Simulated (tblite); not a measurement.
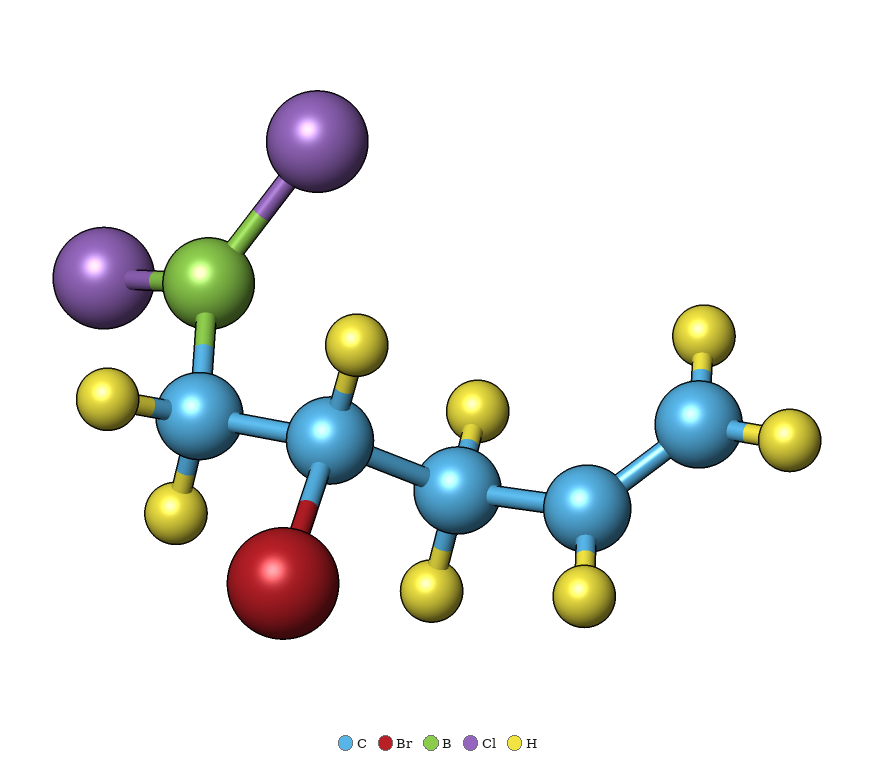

The picture comes from a calculation with tblite.

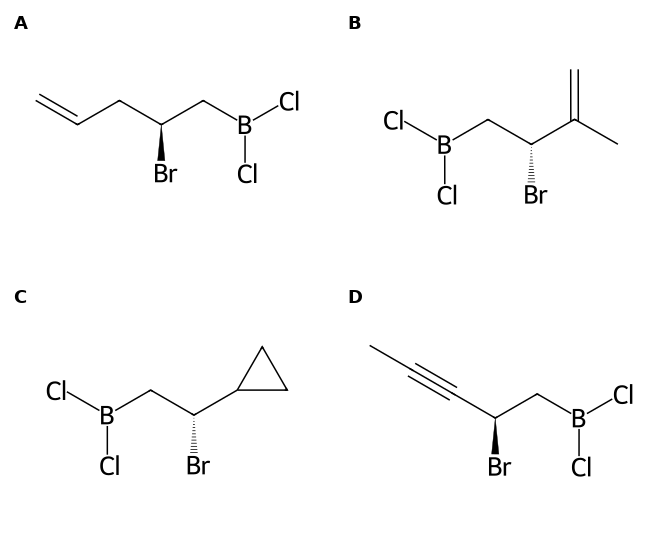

### The first picture shows one of the molecules drawn in the second. Which?

A, `C=CC[C@H](Br)CB(Cl)Cl`.

Cost: 4 timed runs behind this (inputs of 15 to 17 atoms) took 1.2 to 1.6 s of wall time each, on one thread of Arm Neoverse N1. The hosts were shared with other jobs.
